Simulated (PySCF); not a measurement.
**Geometry relaxation of CHP**

CHP (methylidynephosphane), computed with MP2/6-311++G(2d,2p), RHF (PySCF 2.14.0).

The geometry comes from this level: GFN2-xTB.

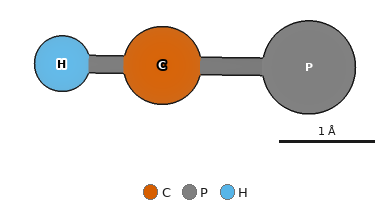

**Figure 1.** The starting structure (ball-and-stick view, seen at a tilt).

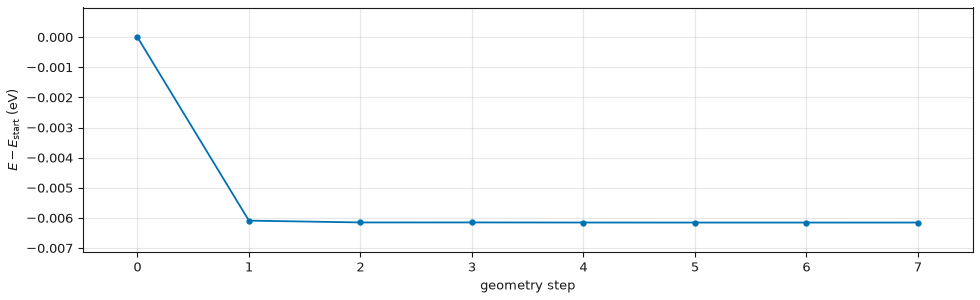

**Figure 2.** Progress of the relaxation, step by step (steps are counted from 0). After 7 geometry steps the energy has fallen by 0.006 eV. Largest force component: 0.45 eV/Å at the start, under 0.0001 eV/Å at the end. The largest move after the best rigid fit is that of H3, 0.012 Å. By element the largest moves are H 0.012 Å, P 0.011 Å, C 0.002 Å. Distances before and after: C1–H3 1.056 → 1.069 Å, C1–P2 1.547 → 1.557 Å. (Atoms are counted from 1 in the order of the input.)

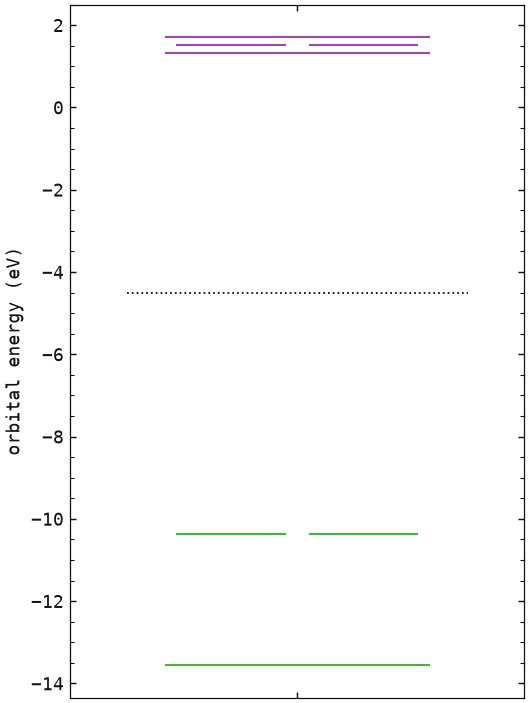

**Figure 3.** Orbital energies near the frontier (SCF reference); the dotted line parts filled from empty levels, and levels within 0.02 eV of each other stand side by side. Highest filled −10.36 eV, lowest empty 1.33 eV, 11.69 eV apart.

The input and output of the run follow.

## The input (run.py)
```python
from pyscf import gto, mp
from pyscf.geomopt.geometric_solver import kernel as optimise

mol = gto.Mole()
mol.atom = 'C -0.137100 0.059840 -0.066440; P 1.149220 -0.512680 0.574210; H -1.012120 0.452840 -0.507770'
mol.verbose = 3
mol.basis = '6-311++g(2d,2p)'
mol.charge = 0
mol.spin = 0
mol.max_memory = 1860
mol.build()

mf = mol.RHF()
mf.conv_tol = 1e-10
mf.kernel()
if not mf.converged:
    mf = mf.newton().run(mf.mo_coeff, mf.mo_occ)
pt = mp.MP2(mf, frozen=6).run()
converged, mol_eq = optimise(pt, maxsteps=60, convergence_set='GAU_TIGHT')
print('converged:', converged)
print(mol_eq.tostring())

mf.reset(mol_eq)
mol = mol_eq
mf.kernel()
if not mf.converged:
    mf = mf.newton().run(mf.mo_coeff, mf.mo_occ)
pt = mp.MP2(mf, frozen=6).run()
e_final = pt.e_tot
print('Final energy', e_final)
```

Run as:
```bash
OMP_NUM_THREADS=1 python run.py
```

## What the program printed
```
converged SCF energy = -379.142147855631
E(RMP2) = -379.414241940184  E_corr = -0.272094084553778
E(SCS-RMP2) = -379.410437942331  E_corr = -0.268290086699886

#|     Arguments passed to driver run_optimizer():      |#
convergence_set           GAU_TIGHT
customengine              <pyscf.geomopt.geometric_solver.PySCFEngine object>
maxiter                   60
----------------------------------------------------------
Custom engine selected.
Bonds will be generated from interatomic distances less than 1.20 times sum of covalent radii
9 internal coordinates being used (instead of 9 Cartesians)
Internal coordinate system (atoms numbered from 1):
Distance 1-2
Distance 1-3
LinearAngleX 2-1-3
LinearAngleY 2-1-3
Translation-X 1-3
Translation-Y 1-3
Translation-Z 1-3
Rotation-A 1-3
Rotation-B 1-3
Rotation-C 1-3
<class 'geometric.internal.Distance'> : 2
<class 'geometric.internal.LinearAngle'> : 2
<class 'geometric.internal.TranslationX'> : 1
<class 'geometric.internal.TranslationY'> : 1
<class 'geometric.internal.TranslationZ'> : 1
<class 'geometric.internal.RotationA'> : 1
<class 'geometric.internal.RotationB'> : 1
<class 'geometric.internal.RotationC'> : 1
> ===== Optimization Info: ====
> Job type: Energy minimization
> Maximum number of optimization cycles: 60
> Initial / maximum trust radius (Angstrom): 0.100 / 0.300
> Convergence Criteria:
> Will converge when all 5 criteria are reached:
>  |Delta-E| < 1.00e-06
>  RMS-Grad  < 1.00e-05
>  Max-Grad  < 1.50e-05
>  RMS-Disp  < 4.00e-05
>  Max-Disp  < 6.00e-05
> === End Optimization Info ===

Geometry optimization cycle 1
Cartesian coordinates (Angstrom)
 Atom        New coordinates             dX        dY        dZ
   C  -0.137100   0.059840  -0.066440    0.000000 -0.000000  0.000000
   P   1.149220  -0.512680   0.574210    0.000000  0.000000  0.000000
   H  -1.012120   0.452840  -0.507770    0.000000  0.000000  0.000000

WARN: Mole.unit (angstrom) is changed to Bohr

converged SCF energy = -379.142147855631
E(RMP2_Scanner) = -379.414241941387  E_corr = -0.272094085755655
E(SCS-RMP2_Scanner) = -379.410437944966  E_corr = -0.268290089335548
--------------- RMP2_Scanner gradients ---------------
         x                y                z
0 C     0.0002251267    -0.0002237194     0.0003048313
1 P    -0.0086630857     0.0039196418    -0.0044142441
2 H     0.0084379590    -0.0036959224     0.0041094128
----------------------------------------------
cycle 1: E = -379.414241941  dE = -379.414  norm(grad) = 0.0145547
Step    0 : Gradient = 8.403e-03/1.048e-02 (rms/max) Energy = -379.4142419414
Hessian Eigenvalues: 5.00000e-02 5.00000e-02 5.00000e-02 ... 1.60000e-01 3.90733e-01 6.30335e-01

Geometry optimization cycle 2
Cartesian coordinates (Angstrom)
 Atom        New coordinates             dX        dY        dZ
   C  -0.135353   0.059534  -0.066305    0.001747 -0.000306  0.000135
   P   1.157711  -0.516667   0.578763    0.008491 -0.003987  0.004553
   H  -1.022357   0.457133  -0.512458   -0.010237  0.004293 -0.004688
converged SCF energy = -379.14125305959
E(RMP2_Scanner) = -379.414465648142  E_corr = -0.273212588552265
E(SCS-RMP2_Scanner) = -379.410605467087  E_corr = -0.269352407496526
--------------- RMP2_Scanner gradients ---------------
         x                y                z
0 C     0.0013647378    -0.0007071665     0.0008353257
1 P    -0.0011747715     0.0005635837    -0.0006486121
2 H    -0.0001899663     0.0001435827    -0.0001867135
----------------------------------------------
cycle 2: E = -379.414465648  dE = -0.000223707  norm(grad) = 0.00229572
Step    1 : Displace = 9.257e-03/1.205e-02 (rms/max) Trust = 1.000e-01 (=) Grad = 1.325e-03/1.749e-03 (rms/max) E (change) = -379.4144656481 (-2.237e-04) Quality = 1.028
Hessian Eigenvalues: 5.00000e-02 5.00000e-02 5.00000e-02 ... 1.59972e-01 4.12253e-01 5.75055e-01

Geometry optimization cycle 3
Cartesian coordinates (Angstrom)
 Atom        New coordinates             dX        dY        dZ
   C  -0.135533   0.059938  -0.066901   -0.000179  0.000404 -0.000595
   P   1.158258  -0.517043   0.579242    0.000547 -0.000376  0.000479
   H  -1.022725   0.457105  -0.512341   -0.000368 -0.000028  0.000116
converged SCF energy = -379.14111127053
E(RMP2_Scanner) = -379.41446784803  E_corr = -0.273356577499534
E(SCS-RMP2_Scanner) = -379.410599744801  E_corr = -0.269488474270797
--------------- RMP2_Scanner gradients ---------------
         x                y                z
0 C     0.0000436583    -0.0000829108     0.0001207879
1 P    -0.0000419297     0.0000445261    -0.0000612373
2 H    -0.0000017286     0.0000383847    -0.0000595506
----------------------------------------------
cycle 3: E = -379.414467848  dE = -2.19989e-06  norm(grad) = 0.000189429
Step    2 : Displace = 6.759e-04/8.189e-04 (rms/max) Trust = 1.414e-01 (+) Grad = 1.094e-04/1.529e-04 (rms/max) E (change) = -379.4144678480 (-2.200e-06) Quality = 1.083
Hessian Eigenvalues: 5.00000e-02 5.00000e-02 5.00000e-02 ... 1.59972e-01 4.10155e-01 5.69881e-01

Geometry optimization cycle 4
Cartesian coordinates (Angstrom)
 Atom        New coordinates             dX        dY        dZ
   C  -0.135387   0.060098  -0.067179    0.000146  0.000160 -0.000278
   P   1.158225  -0.517120   0.579369   -0.000034 -0.000077  0.000127
   H  -1.022838   0.457022  -0.512190   -0.000112 -0.000083  0.000151
converged SCF energy = -379.141100213482
E(RMP2_Scanner) = -379.414467837008  E_corr = -0.27336762352579
E(SCS-RMP2_Scanner) = -379.410599105655  E_corr = -0.269498892173055
--------------- RMP2_Scanner gradients ---------------
         x                y                z
0 C    -0.0000625233    -0.0000112302     0.0000298019
1 P     0.0000417280    -0.0000026958    -0.0000039893
2 H     0.0000207953     0.0000139260    -0.0000258126
----------------------------------------------
cycle 4: E = -379.414467837  dE = 1.10224e-08  norm(grad) = 8.93337e-05
Step    3 : Displace = 2.515e-04/3.523e-04 (rms/max) Trust = 2.000e-01 (+) Grad = 5.158e-05/7.017e-05 (rms/max) E (change) = -379.4144678370 (+1.102e-08) Quality = -0.187
Hessian Eigenvalues: 5.00000e-02 5.00000e-02 5.00000e-02 ... 1.59972e-01 4.14171e-01 7.18503e-01

Geometry optimization cycle 5
Cartesian coordinates (Angstrom)
 Atom        New coordinates             dX        dY        dZ
   C  -0.135289   0.060168  -0.067308    0.000098  0.000070 -0.000129
   P   1.158178  -0.517145   0.579418   -0.000046 -0.000026  0.000049
   H  -1.022889   0.456977  -0.512110   -0.000051 -0.000045  0.000080
converged SCF energy = -379.141101451411
E(RMP2_Scanner) = -379.414467960006  E_corr = -0.273366508594679
E(SCS-RMP2_Scanner) = -379.410599289373  E_corr = -0.269497837962045
--------------- RMP2_Scanner gradients ---------------
         x                y                z
0 C    -0.0000476779    -0.0000057387     0.0000183181
1 P     0.0000286354    -0.0000017682    -0.0000028652
2 H     0.0000190425     0.0000075069    -0.0000154528
----------------------------------------------
cycle 5: E = -379.41446796  dE = -1.22998e-07  norm(grad) = 6.42709e-05
Step    4 : Displace = 1.258e-04/1.766e-04 (rms/max) Trust = 1.257e-04 (-) Grad = 3.711e-05/5.140e-05 (rms/max) E (change) = -379.4144679600 (-1.230e-07) Quality = 4.938
Hessian Eigenvalues: 4.99937e-02 5.00000e-02 5.00000e-02 ... 1.59972e-01 4.18388e-01 6.45090e-01

Geometry optimization cycle 6
Cartesian coordinates (Angstrom)
 Atom        New coordinates             dX        dY        dZ
   C  -0.135142   0.060268  -0.067492    0.000147  0.000099 -0.000184
   P   1.158113  -0.517184   0.579490   -0.000066 -0.000038  0.000073
   H  -1.022970   0.456916  -0.511999   -0.000081 -0.000061  0.000111
converged SCF energy = -379.141103504395
E(RMP2_Scanner) = -379.414467985541  E_corr = -0.273364481146378
E(SCS-RMP2_Scanner) = -379.410599427161  E_corr = -0.269495922766356
--------------- RMP2_Scanner gradients ---------------
         x                y                z
0 C    -0.0000113581    -0.0000042724     0.0000088970
1 P     0.0000062038     0.0000010465    -0.0000028512
2 H     0.0000051543     0.0000032260    -0.0000060458
----------------------------------------------
cycle 6: E = -379.414467986  dE = -2.55354e-08  norm(grad) = 1.86455e-05
Step    5 : Displace = 1.815e-04/2.552e-04 (rms/max) Trust = 1.778e-04 (+) Grad = 1.076e-05/1.505e-05 (rms/max) E (change) = -379.4144679855 (-2.554e-08) Quality = 1.204
Hessian Eigenvalues: 4.99954e-02 5.00000e-02 5.00000e-02 ... 1.59972e-01 4.18435e-01 6.39773e-01

Geometry optimization cycle 7
Cartesian coordinates (Angstrom)
 Atom        New coordinates             dX        dY        dZ
   C  -0.135067   0.060321  -0.067589    0.000075  0.000053 -0.000098
   P   1.158080  -0.517205   0.579530   -0.000033 -0.000021  0.000040
   H  -1.023013   0.456884  -0.511941   -0.000042 -0.000032  0.000058
converged SCF energy = -379.141103996861
E(RMP2_Scanner) = -379.414467996494  E_corr = -0.273363999633273
E(SCS-RMP2_Scanner) = -379.410599465041  E_corr = -0.269495468180399
--------------- RMP2_Scanner gradients ---------------
         x                y                z
0 C     0.0000014285    -0.0000005542     0.0000005843
1 P    -0.0000010281     0.0000003882    -0.0000004038
2 H    -0.0000004004     0.0000001661    -0.0000001805
----------------------------------------------
cycle 7: E = -379.414467996  dE = -1.09528e-08  norm(grad) = 2.06889e-06
Step    6 : Displace = 9.542e-05/1.342e-04 (rms/max) Trust = 2.515e-04 (+) Grad = 1.194e-06/1.640e-06 (rms/max) E (change) = -379.4144679965 (-1.095e-08) Quality = 3.916
Hessian Eigenvalues: 4.99855e-02 5.00000e-02 5.00000e-02 ... 1.59972e-01 4.18433e-01 6.41548e-01

Geometry optimization cycle 8
Cartesian coordinates (Angstrom)
 Atom        New coordinates             dX        dY        dZ
   C  -0.135068   0.060321  -0.067589   -0.000001 -0.000000  0.000001
   P   1.158082  -0.517204   0.579529    0.000002  0.000001 -0.000002
   H  -1.023013   0.456884  -0.511940   -0.000001 -0.000000  0.000001
converged SCF energy = -379.14110389813
E(RMP2_Scanner) = -379.414467973145  E_corr = -0.273364075014323
E(SCS-RMP2_Scanner) = -379.410599436549  E_corr = -0.269495538418764
--------------- RMP2_Scanner gradients ---------------
         x                y                z
0 C     0.0000001255    -0.0000002395     0.0000003490
1 P     0.0000000192     0.0000000817    -0.0000001313
2 H    -0.0000001447     0.0000001578    -0.0000002178
----------------------------------------------
cycle 8: E = -379.414467973  dE = 2.33496e-08  norm(grad) = 5.58953e-07
Step    7 : Displace = 9.125e-07/1.258e-06 (rms/max) Trust = 3.556e-04 (+) Grad = 3.227e-07/4.415e-07 (rms/max) E (change) = -379.4144679731 (+2.335e-08) Quality = -13879.297
Hessian Eigenvalues: 4.99855e-02 5.00000e-02 5.00000e-02 ... 1.59972e-01 4.18433e-01 6.41548e-01
Converged! =D

converged: True
C          -0.13506838        0.06032054       -0.06758860
P           1.15808168       -0.51720431        0.57952862
H          -1.02301329        0.45688377       -0.51194002
converged SCF energy = -379.141103898131
E(RMP2) = -379.414467992141  E_corr = -0.273364094009811
E(SCS-RMP2) = -379.41059945489  E_corr = -0.269495556759141
Final energy -379.414467992141
```

## Trajectory as extended XYZ (Å, eV, eV/Å), 8 frames, from step=0 to step=7
```
3
Properties=species:S:1:pos:R:3:forces:R:3 step=0 energy=-10324.38748
C    -0.1371    0.0598   -0.0664   -0.0116   0.0115  -0.0157
P     1.1492   -0.5127    0.5742    0.4455  -0.2016   0.2270
H    -1.0121    0.4528   -0.5078   -0.4339   0.1901  -0.2113
3
Properties=species:S:1:pos:R:3:forces:R:3 step=1 energy=-10324.39357
C    -0.1354    0.0595   -0.0663   -0.0702   0.0364  -0.0430
P     1.1577   -0.5167    0.5788    0.0604  -0.0290   0.0334
H    -1.0224    0.4571   -0.5125    0.0098  -0.0074   0.0096
3
Properties=species:S:1:pos:R:3:forces:R:3 step=2 energy=-10324.39363
C    -0.1355    0.0599   -0.0669   -0.0022   0.0043  -0.0062
P     1.1583   -0.5170    0.5792    0.0022  -0.0023   0.0031
H    -1.0227    0.4571   -0.5123    0.0001  -0.0020   0.0031
3
Properties=species:S:1:pos:R:3:forces:R:3 step=3 energy=-10324.39363
C    -0.1354    0.0601   -0.0672    0.0032   0.0006  -0.0015
P     1.1582   -0.5171    0.5794   -0.0021   0.0001   0.0002
H    -1.0228    0.4570   -0.5122   -0.0011  -0.0007   0.0013
3
Properties=species:S:1:pos:R:3:forces:R:3 step=4 energy=-10324.39363
C    -0.1353    0.0602   -0.0673    0.0025   0.0003  -0.0009
P     1.1582   -0.5171    0.5794   -0.0015   0.0001   0.0001
H    -1.0229    0.4570   -0.5121   -0.0010  -0.0004   0.0008
3
Properties=species:S:1:pos:R:3:forces:R:3 step=5 energy=-10324.39364
C    -0.1351    0.0603   -0.0675    0.0006   0.0002  -0.0005
P     1.1581   -0.5172    0.5795   -0.0003  -0.0001   0.0001
H    -1.0230    0.4569   -0.5120   -0.0003  -0.0002   0.0003
3
Properties=species:S:1:pos:R:3:forces:R:3 step=6 energy=-10324.39364
C    -0.1351    0.0603   -0.0676   -0.0001   0.0000   0.0000
P     1.1581   -0.5172    0.5795    0.0001   0.0000   0.0000
H    -1.0230    0.4569   -0.5119    0.0000   0.0000   0.0000
3
Properties=species:S:1:pos:R:3:forces:R:3 step=7 energy=-10324.39364
C    -0.1351    0.0603   -0.0676    0.0000   0.0000   0.0000
P     1.1581   -0.5172    0.5795    0.0000   0.0000   0.0000
H    -1.0230    0.4569   -0.5119    0.0000   0.0000   0.0000
```

## Results in brief

- outcome: converged
- total energy: −379.414468 hartree
- SCF energy: −379.141104 hartree
- correlation energy: −0.273364 hartree
- basis functions: 72
- HOMO of the SCF reference: −10.36 eV
- LUMO of the SCF reference: 1.33 eV
- hardware: 1 thread of Arm Neoverse V1, 24 GiB of memory available, shared host
- wall time: 25 s
- peak memory: 0.55 GiB
